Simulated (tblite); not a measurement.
# Geometry relaxation of C₃H₁₅PSi₃

The run: geometry relaxation of C₃H₁₅PSi₃, SMILES CCC[SiH2]P([SiH3])[SiH3]. Method and program: GFN2-xTB geometry optimisation, gas phase (tblite 0.8.0).

It belongs to a series of runs on one base structure; here: H on Si replaced by nPr.

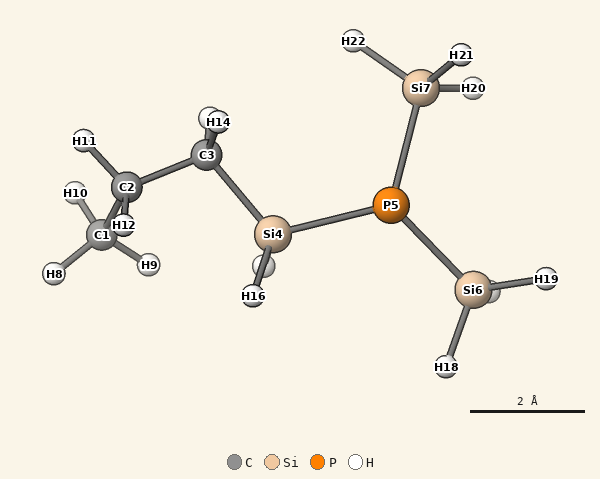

Figure 1. The starting structure (ball-and-stick view, seen on its broad side; atoms are numbered from 1 in the order of the input). Bond lengths as drawn: C–C 1.50 to 1.52 Å, C–H 1.10 to 1.13 Å, C–Si 1.84 Å, H–Si 1.45 to 1.51 Å and P–Si 2.18 to 2.19 Å.

## The input
```
{"job": {"kind": "relax", "xc": "GFN2-xTB", "basis": "xTB"}, "charge": 0, "multiplicity": 1}
C     -3.263700    -0.174200    -0.333000
C     -2.604100     0.665500     0.722200
C     -1.155100     1.012100     0.403100
Si    -0.213700    -0.551700     0.199900
P      1.944200    -0.325700     0.364600
Si     3.105500    -2.050000    -0.289700
Si     2.702900     1.603800    -0.348500
H     -4.167000    -0.709300     0.050500
H     -2.570700    -0.846800    -0.856100
H     -3.692000     0.580000    -1.059800
H     -3.232000     1.592900     0.804900
H     -2.672000     0.072200     1.660600
H     -1.087600     1.585000    -0.534500
H     -0.784400     1.616500     1.264600
H     -0.577200    -1.168700    -1.063700
H     -0.623700    -1.507400     1.289700
H      3.237900    -2.212100    -1.727300
H      2.474200    -3.293200     0.214300
H      4.463000    -1.995500     0.308300
H      3.500500     1.394800    -1.546300
H      3.591400     2.152200     0.690700
H      1.613200     2.579100    -0.616200
```

The first line tells a small driver script what to run in tblite; the rest is the geometry in Å.

Launched with:
```bash
OMP_NUM_THREADS=1 python <driver script> task.json out
```

## Output
```
step      E/eV     max force
  0    -592.29087    2.242
  1    -592.49056    0.829
  2    -592.57504    0.806
  3    -592.62646    0.675
  4    -592.67427    0.434
  5    -592.70159    0.333
  6    -592.71950    0.290
  7    -592.73337    0.268
  8    -592.74888    0.251
  9    -592.76707    0.270
 10    -592.78396    0.271
 11    -592.79632    0.257
 12    -592.80630    0.268
 13    -592.81685    0.225
 14    -592.82880    0.376
 15    -592.84121    0.429
 16    -592.85185    0.301
 17    -592.86077    0.218
 18    -592.86970    0.185
 19    -592.87892    0.313
 20    -592.88729    0.304
 21    -592.89397    0.171
 22    -592.89939    0.188
 23    -592.90491    0.211
 24    -592.91142    0.297
 25    -592.91742    0.236
 26    -592.92141    0.172
 27    -592.92430    0.161
 28    -592.92754    0.157
 29    -592.93096    0.166
 30    -592.93350    0.093
 31    -592.93495    0.079
 32    -592.93599    0.092
 33    -592.93719    0.095
 34    -592.93853    0.079
 35    -592.93974    0.072
 36    -592.94075    0.063
 37    -592.94169    0.074
 38    -592.94266    0.062
 39    -592.94359    0.065
 40    -592.94442    0.079
 41    -592.94525    0.071
 42    -592.94626    0.075
 43    -592.94747    0.081
 44    -592.94864    0.066
 45    -592.94956    0.059
 46    -592.95029    0.053
 47    -592.95089    0.063
 48    -592.95146    0.053
 49    -592.95197    0.046
 50    -592.95244    0.050
 51    -592.95295    0.053
 52    -592.95386    0.080
 53    -592.95485    0.075
 54    -592.95573    0.054
 55    -592.95639    0.059
 56    -592.95707    0.056
 57    -592.95789    0.063
 58    -592.95873    0.064
 59    -592.95944    0.064
 60    -592.96005    0.057
 61    -592.96068    0.064
 62    -592.96133    0.068
 63    -592.96196    0.049
 64    -592.96253    0.047
 65    -592.96296    0.051
 66    -592.96358    0.055
 67    -592.96420    0.055
 68    -592.96471    0.051
 69    -592.96507    0.042
 70    -592.96535    0.034
 71    -592.96559    0.030
 72    -592.96580    0.039
 73    -592.96602    0.036
 74    -592.96625    0.037
 75    -592.96649    0.036
 76    -592.96669    0.030
 77    -592.96686    0.031
 78    -592.96702    0.027
 79    -592.96722    0.029
 80    -592.96746    0.031
 81    -592.96774    0.034
 82    -592.96805    0.034
 83    -592.96839    0.037
 84    -592.96874    0.040
 85    -592.96917    0.052
 86    -592.96978    0.066
 87    -592.97064    0.067
 88    -592.97168    0.076
 89    -592.97267    0.062
 90    -592.97343    0.057
 91    -592.97406    0.057
 92    -592.97429    0.084
 93    -592.97511    0.064
 94    -592.97566    0.048
 95    -592.97676    0.061
 96    -592.97732    0.069
 97    -592.97850    0.072
 98    -592.97980    0.074
 99    -592.98095    0.071
100    -592.98154    0.064
101    -592.98211    0.070
102    -592.98276    0.060
103    -592.98440    0.076
104    -592.98539    0.090
105    -592.98688    0.078
106    -592.98758    0.054
107    -592.98810    0.045
108    -592.98856    0.067
109    -592.98913    0.072
110    -592.98992    0.064
111    -592.99076    0.055
112    -592.99146    0.051
113    -592.99207    0.044
114    -592.99263    0.052
115    -592.99315    0.047
116    -592.99356    0.067
117    -592.99401    0.064
118    -592.99441    0.038
119    -592.99483    0.037
120    -592.99503    0.036
121    -592.99536    0.030
122    -592.99553    0.028
123    -592.99566    0.025
124    -592.99576    0.022
125    -592.99586    0.018
126    -592.99595    0.020
127    -592.99604    0.021
128    -592.99611    0.020
129    -592.99619    0.018
130    -592.99629    0.022
131    -592.99642    0.023
132    -592.99657    0.036
133    -592.99670    0.033
134    -592.99680    0.021
135    -592.99687    0.019
136    -592.99693    0.021
137    -592.99702    0.030
138    -592.99712    0.026
139    -592.99720    0.019
140    -592.99726    0.018
141    -592.99731    0.017
142    -592.99736    0.019
143    -592.99741    0.018
144    -592.99746    0.021
145    -592.99753    0.021
146    -592.99759    0.017
147    -592.99763    0.014
148    -592.99765    0.010
149    -592.99767    0.011
150    -592.99768    0.013
151    -592.99770    0.010
```

## Trajectory as extended XYZ (Å, eV, eV/Å), 5 of the 152 frames kept, from step=0 to step=151
```
22
Properties=species:S:1:pos:R:3:forces:R:3 step=0 energy=-592.29087
C    -3.2637   -0.1742   -0.3330   -1.5590   0.6200  -1.4870
C    -2.6041    0.6655    0.7222   -0.5830   0.1450   0.7710
C    -1.1551    1.0121    0.4031   -0.5910   1.2210   0.6800
Si   -0.2137   -0.5517    0.1999    0.2570  -1.6350   0.4430
P     1.9442   -0.3257    0.3646    0.2770   0.2650   0.8530
Si    3.1055   -2.0500   -0.2897    0.4350  -0.9320   0.1640
Si    2.7029    1.6038   -0.3485    0.0220   0.6230  -0.1070
H    -4.1670   -0.7093    0.0505    0.9450   0.1800  -0.2090
H    -2.5707   -0.8468   -0.8561   -0.7250   0.2480   0.3600
H    -3.6920    0.5800   -1.0598    0.5130  -1.0890   0.1320
H    -3.2320    1.5929    0.8049    0.6570  -0.6320   0.4000
H    -2.6720    0.0722    1.6606    0.2900   0.7280  -0.2330
H    -1.0876    1.5850   -0.5345   -0.1350   0.1400   0.4750
H    -0.7844    1.6165    1.2646   -0.0220  -0.1740  -0.8060
H    -0.5772   -1.1687   -1.0637    0.1620  -0.2510  -0.3910
H    -0.6237   -1.5074    1.2897    0.2750   0.3020  -0.3920
H     3.2379   -2.2121   -1.7273    0.0080   0.1070  -0.2930
H     2.4742   -3.2932    0.2143   -0.0230   0.3970  -0.0500
H     4.4630   -1.9955    0.3083   -0.3550   0.2040  -0.1300
H     3.5005    1.3948   -1.5463    0.0700  -0.0080  -0.2190
H     3.5914    2.1522    0.6907   -0.1460  -0.0990  -0.0510
H     1.6132    2.5791   -0.6162    0.2260  -0.3610   0.0900
22
Properties=species:S:1:pos:R:3:forces:R:3 step=38 energy=-592.94266
C    -3.3709   -0.0752   -0.3632    0.0170   0.0230   0.0190
C    -2.5966    0.6207    0.7467    0.0370   0.0230   0.0190
C    -1.1477    0.9126    0.3619    0.0090   0.0050   0.0130
Si   -0.0849   -0.6590    0.1875   -0.0050   0.0520  -0.0190
P     2.0100   -0.2475    0.8349    0.0520   0.0010  -0.0330
Si    3.0459   -1.9299   -0.1853   -0.0360   0.0510  -0.0020
Si    2.7018    1.5347   -0.3175   -0.0230  -0.0580  -0.0010
H    -4.3628   -0.3470   -0.0086   -0.0060  -0.0200  -0.0470
H    -2.8486   -0.9757   -0.6778   -0.0470  -0.0010   0.0150
H    -3.4841    0.5785   -1.2263    0.0420  -0.0140   0.0150
H    -3.0984    1.5588    1.0016   -0.0150  -0.0070  -0.0250
H    -2.6116   -0.0082    1.6396    0.0160   0.0140  -0.0030
H    -1.1319    1.4732   -0.5767   -0.0250  -0.0020   0.0510
H    -0.7055    1.5633    1.1215    0.0010  -0.0340  -0.0190
H    -0.1561   -1.1755   -1.1881    0.0040  -0.0140  -0.0230
H    -0.5378   -1.7163    1.0984   -0.0110  -0.0040  -0.0030
H     2.9719   -1.8015   -1.6428    0.0010  -0.0180  -0.0210
H     2.3814   -3.1621    0.2258    0.0000  -0.0070   0.0200
H     4.4462   -1.9109    0.2244    0.0170   0.0210   0.0320
H     3.3464    1.1394   -1.5727    0.0010   0.0130   0.0060
H     3.6539    2.2410    0.5383    0.0030  -0.0290  -0.0080
H     1.5690    2.4059   -0.6232   -0.0320   0.0060   0.0140
22
Properties=species:S:1:pos:R:3:forces:R:3 step=76 energy=-592.96669
C    -3.3368   -0.0810   -0.3644    0.0030   0.0070   0.0110
C    -2.6066    0.6354    0.7624    0.0090   0.0070   0.0060
C    -1.1420    0.9114    0.4350    0.0050  -0.0160  -0.0110
Si   -0.1071   -0.6532    0.1039    0.0130  -0.0020   0.0110
P     1.9768   -0.2610    0.7986   -0.0200  -0.0030   0.0170
Si    3.0864   -1.9353   -0.1436    0.0090  -0.0170   0.0020
Si    2.6369    1.5172   -0.3620   -0.0110   0.0120  -0.0030
H    -4.3971   -0.1644   -0.1341    0.0080  -0.0090  -0.0120
H    -2.9346   -1.0812   -0.5057    0.0100   0.0220  -0.0110
H    -3.2303    0.4681   -1.2978    0.0010  -0.0070   0.0150
H    -3.1086    1.5863    0.9637   -0.0120  -0.0020   0.0040
H    -2.6672    0.0339    1.6715   -0.0020  -0.0070  -0.0070
H    -1.0976    1.5682   -0.4374    0.0090  -0.0040   0.0090
H    -0.6912    1.4640    1.2641   -0.0140  -0.0180  -0.0190
H    -0.1713   -1.0437   -1.3146   -0.0060   0.0040   0.0140
H    -0.5539   -1.7910    0.9169   -0.0090   0.0130  -0.0100
H     3.0098   -1.9113   -1.6071   -0.0060   0.0020  -0.0020
H     2.4966   -3.1749    0.3545   -0.0050   0.0110   0.0010
H     4.4825   -1.8131    0.2705   -0.0080   0.0180   0.0010
H     3.1288    1.1635   -1.6951   -0.0020  -0.0030  -0.0190
H     3.7050    2.1410    0.4149    0.0240  -0.0070  -0.0060
H     1.5108    2.4406   -0.4957    0.0050   0.0000   0.0060
22
Properties=species:S:1:pos:R:3:forces:R:3 step=113 energy=-592.99207
C    -3.2914   -0.0500   -0.4785    0.0160   0.0000   0.0000
C    -2.6407    0.5745    0.7474   -0.0030   0.0100   0.0030
C    -1.1664    0.9039    0.5294   -0.0190   0.0080   0.0030
Si   -0.0939   -0.6170    0.1338   -0.0030   0.0210  -0.0310
P     1.9659   -0.1931    0.8766    0.0140  -0.0300  -0.0110
Si    3.0982   -1.8809   -0.0173   -0.0200  -0.0220  -0.0250
Si    2.6134    1.4740   -0.4421   -0.0400   0.0100   0.0150
H    -4.3468   -0.2410   -0.2963    0.0030   0.0050   0.0110
H    -2.8073   -0.9910   -0.7250   -0.0080  -0.0150  -0.0050
H    -3.2083    0.6120   -1.3374    0.0200   0.0170   0.0060
H    -3.1797    1.4903    1.0063    0.0010   0.0020   0.0150
H    -2.7319   -0.1113    1.5924   -0.0120   0.0010  -0.0170
H    -1.0814    1.6431   -0.2718    0.0130  -0.0330   0.0190
H    -0.7704    1.3759    1.4331   -0.0310   0.0140  -0.0280
H    -0.1238   -0.9354   -1.3052    0.0130   0.0010   0.0360
H    -0.5495   -1.7958    0.8765    0.0090  -0.0310   0.0070
H     2.8995   -1.9704   -1.4668    0.0120   0.0000  -0.0080
H     2.6260   -3.1158    0.6008   -0.0150   0.0020   0.0310
H     4.5129   -1.6571    0.2679    0.0070   0.0160   0.0080
H     2.4461    1.1507   -1.8619    0.0140   0.0170  -0.0210
H     4.0238    1.7115   -0.1457    0.0030   0.0210  -0.0160
H     1.7953    2.6426   -0.1177    0.0250  -0.0140   0.0080
22
Properties=species:S:1:pos:R:3:forces:R:3 step=151 energy=-592.99770
C    -3.2806   -0.0231   -0.5168   -0.0010   0.0020   0.0010
C    -2.6496    0.5485    0.7441   -0.0030   0.0010  -0.0020
C    -1.1719    0.8800    0.5607    0.0020  -0.0040   0.0010
Si   -0.0844   -0.6276    0.1582   -0.0050  -0.0080   0.0020
P     1.9846   -0.1741    0.8530    0.0000   0.0010   0.0060
Si    3.1001   -1.8928    0.0033    0.0060  -0.0060  -0.0030
Si    2.5994    1.4981   -0.4749   -0.0040   0.0030   0.0010
H    -4.3455   -0.1884   -0.3684    0.0000   0.0030  -0.0040
H    -2.8177   -0.9709   -0.7782    0.0050  -0.0020  -0.0010
H    -3.1526    0.6630   -1.3512    0.0010   0.0020   0.0010
H    -3.1879    1.4565    1.0310   -0.0030   0.0010   0.0020
H    -2.7596   -0.1698    1.5590   -0.0010   0.0010  -0.0030
H    -1.0695    1.6268   -0.2304    0.0000   0.0020   0.0000
H    -0.7973    1.3454    1.4755    0.0020   0.0040   0.0040
H    -0.1237   -0.9519   -1.2775    0.0000  -0.0010   0.0000
H    -0.5038   -1.8188    0.9055    0.0020   0.0040   0.0010
H     2.8849   -2.0555   -1.4369   -0.0010  -0.0010  -0.0030
H     2.6329   -3.0855    0.7044    0.0030   0.0000  -0.0010
H     4.5173   -1.6475    0.2598    0.0010   0.0020   0.0000
H     2.2781    1.2607   -1.8859    0.0010  -0.0050   0.0000
H     4.0443    1.6552   -0.3230   -0.0030   0.0020  -0.0020
H     1.8921    2.6913   -0.0131    0.0000  -0.0020  -0.0010
```

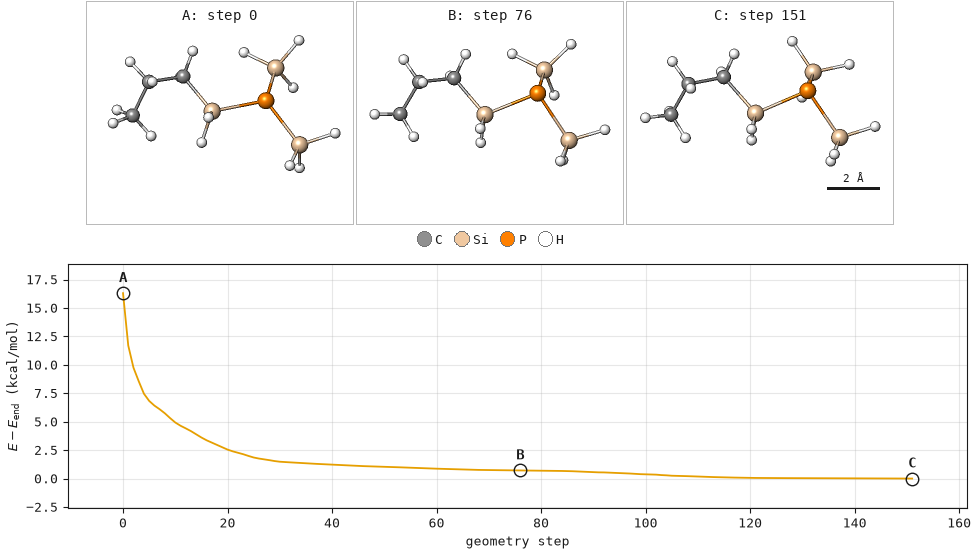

Figure 2. Frames of the relaxation (ball-and-stick view, seen at a tilt) above the curves, on which the letters mark them (steps are counted from 0).

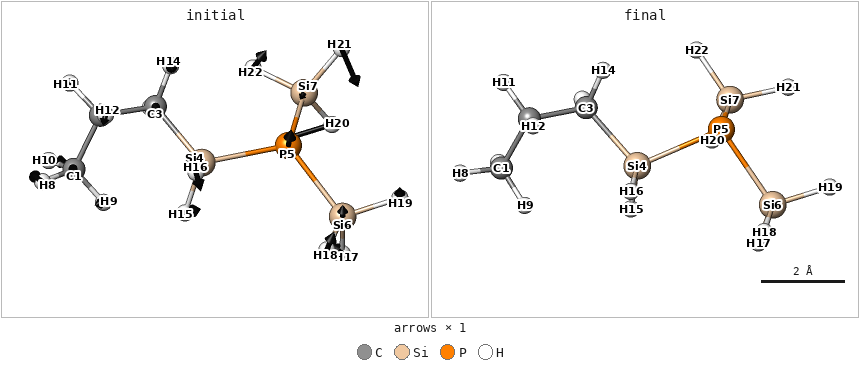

Figure 3. Before (left) and after (right) the relaxation, at one scale (ball-and-stick view, seen at a tilt). The black arrows give the displacements, at true length. The atom that moves furthest after the best rigid fit is H20 (1.28 Å). By element the largest moves are H 1.28 Å, P 0.51 Å, Si 0.33 Å, C 0.24 Å. Among the contacts that change: C3–Si4 1.837 → 1.902 Å, Si4–P5 2.176 → 2.229 Å, C1–H10 1.132 → 1.088 Å, Si4–H16 1.506 → 1.467 Å. Among the angles that change: Si4–P5–Si6 115.1° → 100.9°, Si6–P5–Si7 114.5° → 102.4°, Si4–P5–Si7 114.2° → 102.9°. The energy falls by 16.3 kcal/mol in 151 geometry steps. Largest force component: 1.6 eV/Å at the start, 0.008 eV/Å at the end. (Atoms are counted from 1 in the order of the input.)

## Summary

```csv
quantity,value
outcome,converged
total energy,−592.9977 eV
hardware,"1 CPU thread, shared host"
wall time,1.5 s
peak memory,0.18 GiB
```

Hardware: one thread of Arm Neoverse V2. The machine was shared with other jobs.
